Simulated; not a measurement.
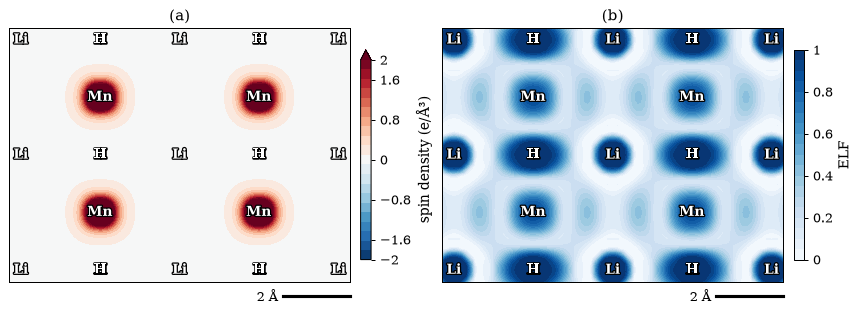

Figure. LiMnH3. (a) magnetisation density (up minus down); (b) ELF on the (100) plane of the conventional cell.

Space group P4/mbm; a structure generated by program, which may or may not match a known phase; spin-polarised.

Method: DFT PBE, scalar-relativistic, plane waves, PAW.

The density is the valence pseudo-density of a PAW calculation; it isn't the true density close to the nuclei.

```xyz
10
Lattice="4.6988 0.0000 0.0000 0.0000 4.6988 0.0000 0.0000 0.0000 3.4054" Properties=species:S:1:pos:R:3 pbc="T T T"
Li    0.0000    2.3494    1.7027
Li    2.3494    0.0000    1.7027
Mn    2.3494    2.3494    0.0000
Mn    0.0000    0.0000    0.0000
H     3.8039    1.4545    0.0000
H     3.2442    3.8039    0.0000
H     2.3494    2.3494    1.7027
H     0.8948    3.2442    0.0000
H     1.4545    0.8948    0.0000
H     0.0000    0.0000    1.7027
```

**Describe what can be read from this map.**

Atoms in the plane: Li, Mn and H.
Mn–H (1.70 Å): the ELF climbs to about 1 towards the hydrogen.
The features right at Li and Mn lie inside the PAW spheres, where the map follows smoothed inner orbitals and isn't to be read closely.
The largest spin moments sit on Mn: +2.2 μB (×2) in one cell of 10 atoms: parallel main moments (a ferromagnetic arrangement) in this solution. The cell of the calculation (10 atoms) carries 5.6 μB of net spin moment.

**How much charge does the calculation move between the atoms?**

Electrons move from Li and Mn towards H. Bader charges: Li +0.87, Mn +0.75 and H −0.54 e.

The run behind this (10 atoms in its input, 2 SCF iterations) took 5 min of wall time on one thread of Arm Neoverse N1, with a peak memory of 0.71 GiB. Launch command: `dft run input.yaml --threads 1 --pin off --max-ram 2560MiB --backend cpu --events-out ev --progress --plain --runs-dir out`. The host was shared with other jobs. The program was a development build.
